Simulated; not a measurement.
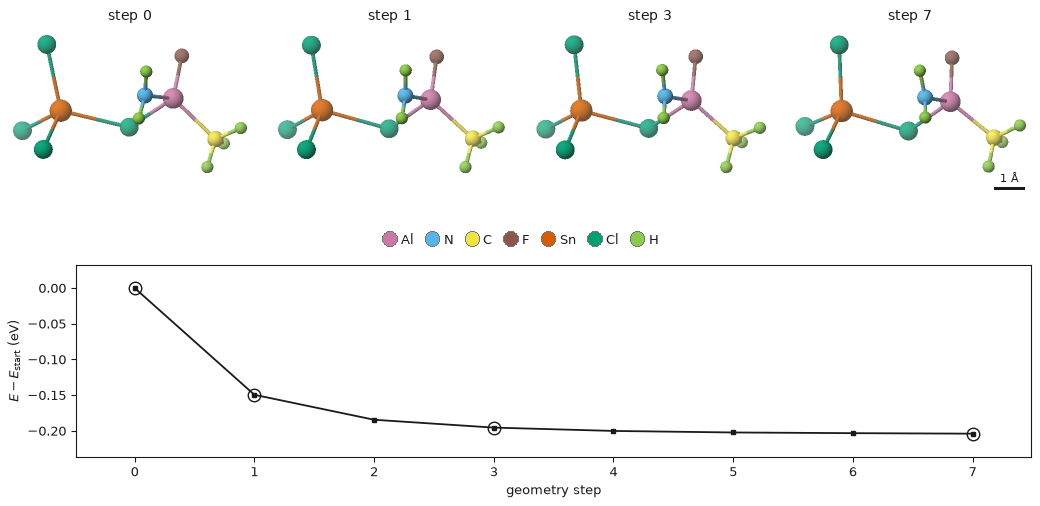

Frames of a constrained relaxation of CH5AlCl4FNSn, marked on the history of the run. A ball-and-stick model, seen from a free direction.

The reaction that was planned forms Al1–Cl6, N2–Sn5 and breaks Al1–N2, Sn5–Cl6 (atoms numbered from 1 in input order).

These are results of RKS PBE0-D4/def2-SVP, not measurements. Settings: held fixed: the distance between atoms 1 (Al) and 6 (Cl), the distance between atoms 2 (N) and 5 (Sn), the distance between atoms 1 (Al) and 2 (N), the distance between atoms 5 (Sn) and 6 (Cl), counting from 1; force threshold 0.04 eV/Å; at most 150 steps.

What happens along the run?

The atom that moves furthest after the best rigid fit is a Cl atom (0.43 Å). By element the largest moves are Cl 0.43 Å, F 0.34 Å, H 0.32 Å, Al 0.15 Å, N 0.10 Å, C 0.07 Å. Among the contacts that change: Al–C 2.025 → 1.960 Å, Cl–Sn 2.366 → 2.301 Å, Al–F 1.656 → 1.686 Å, C–H 1.090 → 1.104 Å. Among the angles between lasting bonds that change: N–Al–Cl 98.2° → 104.8°, Cl–Sn–Cl 117.2° → 110.8°, F–Al–Cl 105.2° → 99.0°. After 7 geometry steps the energy has fallen by 0.204 eV. Largest force component left free by the constraints: 1.4 eV/Å at the start, 0.037 eV/Å at the end. From step 0 to 1: F and Cl atoms move most (0.18 Å), energy −0.149 eV. From step 1 to 3: an H atom moves most (0.14 Å), energy −0.046 eV. From step 3 to 7: a Cl atom moves most (0.17 Å), energy −0.008 eV.

```tsv
step	E − E(0), eV	largest force component, eV/Å
0	0.0000	1.3592
1	-0.1494	0.8648
2	-0.1844	0.3452
3	-0.1954	0.2779
4	-0.2000	0.1290
5	-0.2022	0.0794
6	-0.2032	0.0410
7	-0.2039	0.0371
```

The PBE0-D4/def2-SVP run behind this (14 atoms in its input) took 52 s (wall time) on one NVIDIA H100 GPU, with 4 threads of AMD EPYC 7R13. Command: `dft run in.yaml --threads 4 --pin off --events-out ev --progress --plain --max-ram 66560MiB --backend cuda --devices 0, --max-vram 37GiB`. The host and GPU were shared with other jobs. The program was a development build.
